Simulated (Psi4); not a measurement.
Geometry relaxation, with input and output: SiH

The run: geometry relaxation of SiH, multiplicity 2. Method and program: r2SCAN/def2-TZVP, UKS (Psi4 1.11).

The geometry comes from this level: PBE0-D4/def2-TZVP.

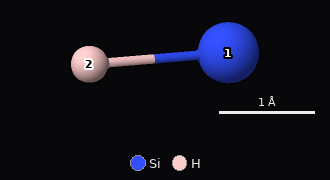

The structure as given in the input (ball-and-stick view, seen at a tilt; atoms are numbered from 1 in the order of the input). Bond lengths as drawn: H–Si 1.53 Å.

## Input file (hsi_ase.py)
```python
import numpy as np
from ase.calculators.psi4 import Psi4
from ase.io import read
from ase.optimize import BFGSLineSearch

atoms = read('hsi.xyz')
calc = Psi4(atoms=atoms, method='r2scan', basis='def2-TZVP', memory='1600MB', num_threads=1, charge=0, multiplicity=2, label='psi4-calc', reference='uks')
atoms.calc = calc

opt = BFGSLineSearch(atoms)
done = opt.run(fmax=0.02, steps=60)
print('converged:', done)
for s, p in zip(atoms.symbols, atoms.positions):
    print(f'{s:2s} {p[0]:12.6f} {p[1]:12.6f} {p[2]:12.6f}')
```

## File hsi.xyz
```
2
HSi
Si     0.000000     0.000000    -0.007580
H      0.000000     0.000000     1.524140
```

Hardware: 1 thread of Intel Xeon @ 2.50GHz (Skylake/Cascade Lake), 12 GiB of memory available, shared host.

Launch command:
```bash
python hsi_ase.py
```

## Log
```
gradient() will perform analytic gradient computation.

   => Loading Basis Set <=

    Name: DEF2-TZVP
    Role: ORBITAL
    Keyword: BASIS

         ---------------------------------------------------------
                                   SCF
                              UKS Reference
                        1 Threads,   1525 MiB Core
         ---------------------------------------------------------

  ==> Geometry <==

    Molecular point group: c1
    Full point group: C_inf_v

    Geometry (in Angstrom), charge = 0, multiplicity = 2:

       Center              X                  Y                   Z               Mass
    ------------   -----------------  -----------------  -----------------  -----------------
         SI           0.000000000001     0.000000000000    -0.053212103629    27.976926534650
         H           -0.000000000017    -0.000000000006     1.477152349238     1.007825032230

  Running in c1 symmetry.

  Rotational constants: A = ************  B =      7.39931  C =      7.39931 [cm^-1]
  Rotational constants: A = ************  B = 221825.71975  C = 221825.71975 [MHz]
  Nuclear repulsion =    4.840991265513331

  Charge       = 0
  Multiplicity = 2
  Electrons    = 15
  Nalpha       = 8
  Nbeta        = 7

  ==> Algorithm <==

  SCF Algorithm Type is DF.
  DIIS enabled.
  MOM disabled.
  Fractional occupation disabled.
  Guess Type is SAD.
  Energy threshold   = 1.00e-08
  Density threshold  = 1.00e-08
  Integral threshold = 1.00e-12

  ==> Primary Basis <==

  Basis Set: DEF2-TZVP
    Blend: DEF2-TZVP
    Number of shells: 17
    Number of basis functions: 43
    Number of Cartesian functions: 48
    Spherical Harmonics?: true
    Max angular momentum: 3

  ==> DFT Potential <==

   => LibXC <=

    Version 7.1.2

   => Composite Functional: R2SCAN <=

    r2SCAN Meta-GGA XC Functional  (0.1021/acs.jpclett.0c02405)

    Deriv               =              1
    GGA                 =           TRUE
    Meta                =           TRUE

    Exchange Hybrid     =          FALSE
    MP2 Hybrid          =          FALSE

   => Exchange Functionals <=

    1.0000   XC_MGGA_X_R2SCAN

   => Correlation Functionals <=

    1.0000   XC_MGGA_C_R2SCAN

   => LibXC Density Thresholds  <==

    XC_MGGA_C_R2SCAN:  1.00E-15
    XC_MGGA_X_R2SCAN:  1.00E-11

   => Molecular Quadrature <=

    Radial Scheme          =       TREUTLER
    Pruning Scheme         =           NONE
    Nuclear Scheme         =       TREUTLER

    Blocking Scheme        =         OCTREE
    BS radius alpha        =              1
    Pruning alpha          =              1
    Radial Points          =             75
    Spherical Points       =            302
    Total Points           =          43209
    Total Blocks           =            388
    Max Points             =            256
    Max Functions          =             43
    Weights Tolerance      =       1.00E-15

   => Loading Basis Set <=

    Name: (DEF2-TZVP AUX)
    Role: JKFIT
    Keyword: DF_BASIS_SCF

  ==> Integral Setup <==

  DFHelper Memory: AOs need 0.003 GiB; user supplied 0.993 GiB.
  SCF_SUBTYPE=INCORE selected. In-core MEM_DF algorithm will be used.
  Using in-core AOs.

  ==> MemDFJK: Density-Fitted J/K Matrices <==

    J tasked:                   Yes
    K tasked:                    No
    wK tasked:                   No
    Memory [MiB]:              1016
    Algorithm:                 Core
    Schwarz Cutoff:           1E-12
    Mask sparsity (%):       0.0000
    Fitting Condition:        1E-10

   => Auxiliary Basis Set <=

  Basis Set: (DEF2-TZVP AUX)
    Blend: DEF2-UNIVERSAL-JKFIT
    Number of shells: 44
    Number of basis functions: 146
    Number of Cartesian functions: 175
    Spherical Harmonics?: true
    Max angular momentum: 4

  Cached 100.0% of DFT collocation blocks in 0.125 [GiB].

  Minimum eigenvalue in the overlap matrix is 1.9764225223E-02.
  Reciprocal condition number of the overlap matrix is 4.9915260205E-03.
    Using symmetric orthogonalization.

  ==> Pre-Iterations <==

  SCF Guess: Superposition of Atomic Densities via on-the-fly atomic UHF (no occupation information).

   -------------------------
    Irrep   Nso     Nmo
   -------------------------
     A         43      43
   -------------------------
    Total      43      43
   -------------------------

  ==> Iterations <==

                           Total Energy        Delta E     RMS |[F,P]|

   @DF-UKS iter SAD:  -289.61029701133134   -2.89610e+02   0.00000e+00
   @DF-UKS iter   1:  -289.92994929747761   -3.19652e-01   6.52911e-03 ADIIS/DIIS
   @DF-UKS iter   2:  -289.94931226404032   -1.93630e-02   3.67709e-03 ADIIS/DIIS
   @DF-UKS iter   3:  -289.95586202030125   -6.54976e-03   2.21149e-04 ADIIS/DIIS
   @DF-UKS iter   4:  -289.95593743078086   -7.54105e-05   1.04392e-04 ADIIS/DIIS
   @DF-UKS iter   5:  -289.95595716546165   -1.97347e-05   3.16899e-05 DIIS
   @DF-UKS iter   6:  -289.95595942661254   -2.26115e-06   4.29484e-06 DIIS
   @DF-UKS iter   7:  -289.95595949755437   -7.09418e-08   1.45636e-06 DIIS
   @DF-UKS iter   8:  -289.95595950734509   -9.79071e-09   4.91375e-07 DIIS
   @DF-UKS iter   9:  -289.95595950850583   -1.16074e-09   1.09106e-07 DIIS
   @DF-UKS iter  10:  -289.95595950857228   -6.64500e-11   4.71397e-08 DIIS
   @DF-UKS iter  11:  -289.95595950860832   -3.60387e-11   4.56730e-08 DIIS
   @DF-UKS iter  12:  -289.95595950864953   -4.12115e-11   4.55430e-08 DIIS
   @DF-UKS iter  13:  -289.95595950903072   -3.81192e-10   4.45841e-08 DIIS
   @DF-UKS iter  14:  -289.95595951507158   -6.04086e-09   5.71232e-08 DIIS
   @DF-UKS iter  15:  -289.95595951472603    3.45551e-10   4.35936e-08 DIIS
   @DF-UKS iter  16:  -289.95595951712784   -2.40180e-09   8.94267e-08 DIIS
   @DF-UKS iter  17:  -289.95595951715609   -2.82512e-11   1.52214e-08 DIIS
   @DF-UKS iter  18:  -289.95595951725016   -9.40759e-11   3.70992e-08 DIIS
   @DF-UKS iter  19:  -289.95595951725392   -3.75167e-12   6.50487e-09 DIIS
  Energy and wave function converged.

  ==> Post-Iterations <==

   Electrons on quadrature grid:
      Nalpha   =    7.9999999062 ; deviation = -9.377e-08
      Nbeta    =    6.9999998985 ; deviation = -1.015e-07
      Ntotal   =   14.9999998047 ; deviation = -1.953e-07

   @Spin Contamination Metric:   1.071545242E-02
   @S^2 Expected:                7.500000000E-01
   @S^2 Observed:                7.607154524E-01
   @S   Expected:                5.000000000E-01
   @S   Observed:                5.000000000E-01

    Orbital Energies [Eh]
    ---------------------

    Alpha Occupied:

       1A    -65.857612     2A     -5.230082     3A     -3.578089
       4A     -3.572445     5A     -3.566265     6A     -0.460198
       7A     -0.256931     8A     -0.177616

    Alpha Virtual:

       9A     -0.146833    10A      0.029921    11A      0.157518
      12A      0.170858    13A      0.174638    14A      0.189015
      15A      0.190341    16A      0.192473    17A      0.205268
      18A      0.208719    19A      0.363076    20A      0.482653
      21A      0.934361    22A      0.939645    23A      0.941682
      24A      0.944799    25A      0.948533    26A      0.959301
      27A      0.986018    28A      0.996706    29A      0.996894
      30A      1.000942    31A      1.007629    32A      1.174829
      33A      1.231970    34A      1.245545    35A      1.362074
      36A      1.898932    37A      1.902143    38A      2.267313
      39A      2.684698    40A      5.989561    41A      6.001143
      42A      6.084882    43A      9.394353

    Beta Occupied:

       1A    -65.853646     2A     -5.227513     3A     -3.576002
       4A     -3.564127     5A     -3.562314     6A     -0.431381
       7A     -0.245645

    Beta Virtual:

       8A     -0.136392     9A     -0.085829    10A      0.047290
      11A      0.175812    12A      0.189351    13A      0.216185
      14A      0.218538    15A      0.230026    16A      0.242316
      17A      0.248680    18A      0.249838    19A      0.388698
      20A      0.486004    21A      0.935304    22A      0.951846
      23A      0.964156    24A      0.979941    25A      0.981849
      26A      0.984652    27A      1.016672    28A      1.034602
      29A      1.038496    30A      1.058351    31A      1.059741
      32A      1.194744    33A      1.268548    34A      1.295413
      35A      1.353936    36A      1.878566    37A      1.888662
      38A      2.249524    39A      2.674108    40A      5.995584
      41A      6.016144    42A      6.083641    43A      9.397144

    Final Occupation by Irrep:
              A
    DOCC [     7 ]
    SOCC [     1 ]
    NA   [     8 ]
    NB   [     7 ]

  @DF-UKS Final Energy:  -289.95595951725392

   => Energetics <=

    Nuclear Repulsion Energy =              4.8409912655133311
    One-Electron Energy =                -410.9594220947944905
    Two-Electron Energy =                 137.3209620499148400
    DFT Exchange-Correlation Energy =     -21.1584907378875577
    Empirical Dispersion Energy =           0.0000000000000000
    VV10 Nonlocal Energy =                  0.0000000000000000
    Total Energy =                       -289.9559595172539161

  UHF NO Occupations:
  HONO-2 :    6  A 1.9996508
  HONO-1 :    7  A 1.9949832
  HONO-0 :    8  A 1.0000000
  LUNO+0 :    9  A 0.0050168
  LUNO+1 :   10  A 0.0003492
  LUNO+2 :   11  A 0.0000031
  LUNO+3 :   12  A 0.0000006

Computation Completed

Properties will be evaluated at   0.000000,   0.000000,   0.000000 [a0]

Properties computed using the SCF density matrix

 Multipole Moments:

 ------------------------------------------------------------------------------------
     Multipole            Electronic (a.u.)      Nuclear  (a.u.)        Total (a.u.)
 ------------------------------------------------------------------------------------

 L = 1.  Multiply by 2.5417464519 to convert [e a0] to [Debye]
 Dipole X            :         -0.0000000           -0.0000000           -0.0000000
 Dipole Y            :          0.0000000           -0.0000000            0.0000000
 Dipole Z            :         -1.3223806            1.3836252            0.0612446
 Magnitude           :                                                    0.0612446

 ------------------------------------------------------------------------------------

	total time  =          6 seconds =       0.10 minutes

         ------------------------------------------------------------
                                   SCF GRAD
         ------------------------------------------------------------

  ==> Geometry <==

    Molecular point group: c1
    Full point group: C_inf_v

    Geometry (in Angstrom), charge = 0, multiplicity = 2:

       Center              X                  Y                   Z               Mass
    ------------   -----------------  -----------------  -----------------  -----------------
         SI           0.000000000001     0.000000000000    -0.053212103629    27.976926534650
         H           -0.000000000017    -0.000000000006     1.477152349238     1.007825032230

  Nuclear repulsion =    4.840991265513331

  ==> Basis Set <==

  Basis Set: DEF2-TZVP
    Blend: DEF2-TZVP
    Number of shells: 17
    Number of basis functions: 43
    Number of Cartesian functions: 48
    Spherical Harmonics?: true
    Max angular momentum: 3

  ==> DFJKGrad: Density-Fitted SCF Gradients <==

    Gradient:                    1
    J tasked:                  Yes
    K tasked:                   No
    wK tasked:                  No
    Integrals threads:           1
    Memory [MiB]:             1144
    Schwarz Cutoff:          1E-12
    Fitting Condition:       1E-10

   => Auxiliary Basis Set <=

  Basis Set: (DEF2-TZVP AUX)
    Blend: DEF2-UNIVERSAL-JKFIT
    Number of shells: 44
    Number of basis functions: 146
    Number of Cartesian functions: 175
    Spherical Harmonics?: true
    Max angular momentum: 4

  ==> DFT Potential <==

   => LibXC <=

    Version 7.1.2

   => Composite Functional: R2SCAN <=

    r2SCAN Meta-GGA XC Functional  (0.1021/acs.jpclett.0c02405)

    Deriv               =              1
    GGA                 =           TRUE
    Meta                =           TRUE

    Exchange Hybrid     =          FALSE
    MP2 Hybrid          =          FALSE

   => Exchange Functionals <=

    1.0000   XC_MGGA_X_R2SCAN

   => Correlation Functionals <=

    1.0000   XC_MGGA_C_R2SCAN

   => LibXC Density Thresholds  <==

    XC_MGGA_C_R2SCAN:  1.00E-15
    XC_MGGA_X_R2SCAN:  1.00E-11

   => Molecular Quadrature <=

    Radial Scheme          =       TREUTLER
    Pruning Scheme         =           NONE
    Nuclear Scheme         =       TREUTLER

    Blocking Scheme        =         OCTREE
    BS radius alpha        =              1
    Pruning alpha          =              1
    Radial Points          =             75
    Spherical Points       =            302
    Total Points           =          43209
    Total Blocks           =            388
    Max Points             =            256
    Max Functions          =             43
    Weights Tolerance      =       1.00E-15

  -Total Gradient:
     Atom            X                  Y                   Z
    ------   -----------------  -----------------  -----------------
       1       -0.000000000000     0.000000000001     0.000283279621
       2        0.000000000000    -0.000000000001     0.000066890958

	total time  =          1 seconds =       0.02 minutes
```

## Standard output
```
Step[ FC]     Time          Energy          fmax
BFGSLineSearch:    0[  0] 08:16:11    -7890.103521       0.0231
BFGSLineSearch:    1[  2] 08:16:33    -7890.103544       0.0146
converged: True
Si     0.000000     0.000000    -0.007324
H     -0.000000    -0.000000     1.523040
```

## Trajectory as extended XYZ (Å, eV, eV/Å), 3 frames, from step=0 to step=2
```
2
Properties=species:S:1:pos:R:3:forces:R:3 step=0 energy=-7890.10358
Si    0.0000    0.0000   -0.0076    0.0000   0.0000   0.0054
H     0.0000    0.0000    1.5241    0.0000   0.0000  -0.0231
2
Properties=species:S:1:pos:R:3:forces:R:3 step=1 energy=-7890.10359
Si    0.0000    0.0000   -0.0075    0.0000   0.0000  -0.0361
H     0.0000    0.0000    1.5214    0.0000   0.0000   0.0183
2
Properties=species:S:1:pos:R:3:forces:R:3 step=2 energy=-7890.10361
Si    0.0000    0.0000   -0.0075    0.0000   0.0000  -0.0146
H     0.0000    0.0000    1.5228    0.0000   0.0000  -0.0034
```

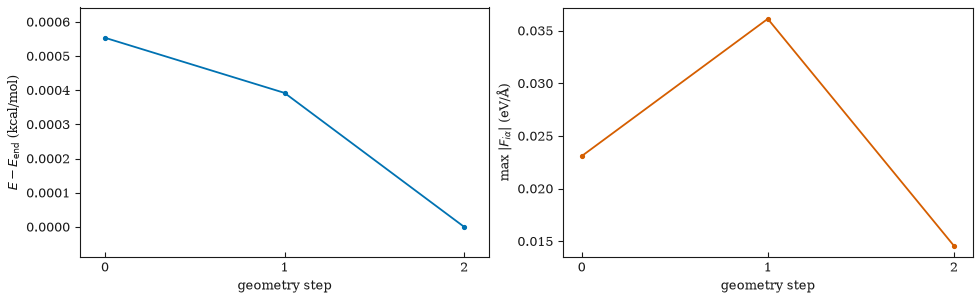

Progress of the relaxation, step by step (steps are counted from 0). The atoms keep their places after the best rigid fit (all moves are under 0.005 Å). The energy falls by next to nothing (0.0 kcal/mol) in 2 geometry steps. The largest force component goes from 0.023 to 0.015 eV/Å.

## Results in brief

```tsv
quantity	value
outcome	converged
total energy	−289.955960 hartree
basis functions	43
⟨S²⟩	0.761
dipole moment	0.16 D
wall time	32 s
peak memory	0.39 GiB
```
